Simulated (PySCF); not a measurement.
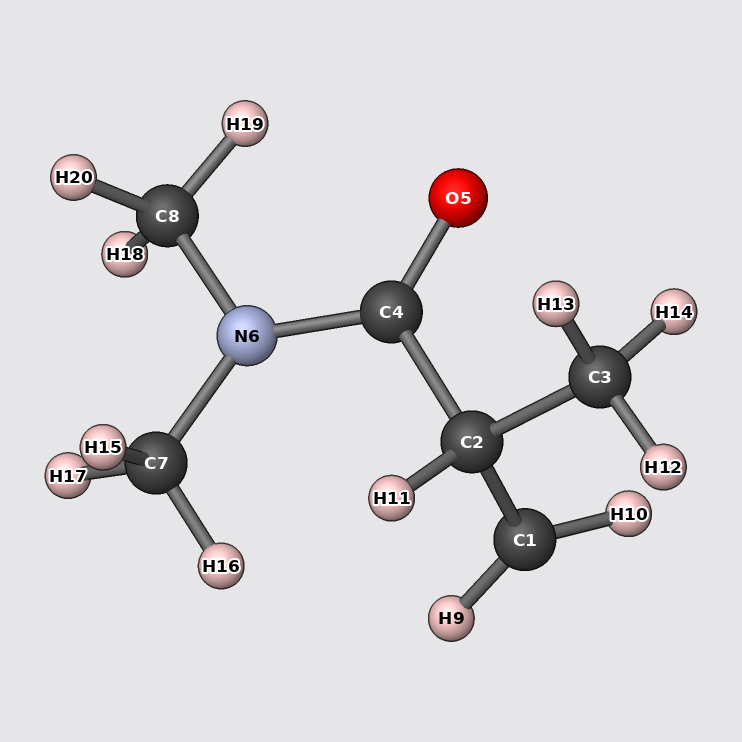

The questions are on Mulliken spin populations. The species is neutral and a spin doublet. The computed structure is the end point of a GFN2-xTB optimisation. No frequency run is at hand to confirm it as a minimum. Properties computed with UKS B3LYP, pcH-1 on C H N O, non-relativistic (PySCF 2.14.0).

Give the Mulliken spin populations atom by atom.

| atom | value (e) |
| --- | --- |
| C1 | 1.05 |
| C2 | −0.08 |
| C3 | 0.01 |
| C4 | 0.04 |
| O5 | 0.03 |
| N6 | 0.01 |
| C7 | 0.00 |
| C8 | 0.00 |
| H9 | −0.04 |
| H10 | −0.04 |
| H11 | 0.02 |
| H12 | 0.00 |
| H13 | 0.00 |
| H14 | 0.00 |
| H15 | 0.00 |
| H16 | 0.00 |
| H17 | 0.00 |
| H18 | 0.00 |
| H19 | 0.00 |
| H20 | 0.00 |

Mulliken values depend strongly on the basis set.

Run time: the PySCF run behind this (20 atoms in its input) needed 1.8 min on one thread of Arm Neoverse V1, with a peak memory of 1.1 GiB. The host was shared with other jobs.
